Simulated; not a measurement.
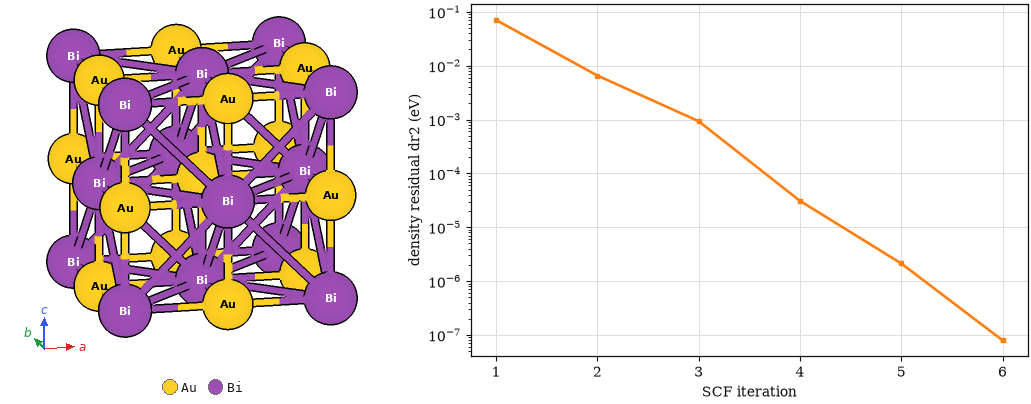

Beside the plot: the structure in its conventional cell.

The plot shows the SCF iterations of a calculation: density residual dr2. The starting density is a sum of atomic densities corrected by a trained network.

BiAu (2 atoms in the cell), run with an electronic-structure code.

```
crystal:
  lattice:
    - [0.0, 2.35261184, 2.35261184]
    - [2.35261184, 0.0, 2.35261184]
    - [2.35261184, 2.35261184, 0.0]
  atoms:
    - { symbol: Au, position: [0.5, 0.5, 0.5] }
    - { symbol: Bi, position: [0.0, 0.0, 0.0] }
basis:
  ecutwfc: 500
  ecutrho_ratio: 4
kpoints:
  mp_grid: { grid: [10, 10, 10] }
hamiltonian:
  xc: r2scan
scf:
  occupations: { method: gaussian, width: 0.05 }
  max_iter: 75
output:
  forces: true
  stress: true
```

Run as:
```bash
dft run input.yaml --threads 2 --pin off --max-ram 2662MiB --backend cpu --events-out ev --progress --plain --runs-dir out
```

How did this run end?

Answer. The run converged; it took 6 iterations. The residual falls at every step.

Read the residual at the first and at the last step drawn.

Answer. It starts near 0.07 and ends near 8 × 10⁻⁸ eV.

Is anything amiss with this input?

Answer. The input holds a fault (a lattice far too small). The SCF closed all the same, which doesn't make the results meaningful for the real system.

Timing: the run behind this (2 atoms in its input) needed 2.1 s of wall time on 2 threads of Arm Neoverse V1, with a peak memory of 0.37 GiB. The host was shared, so the time is rough. The program was a development build.
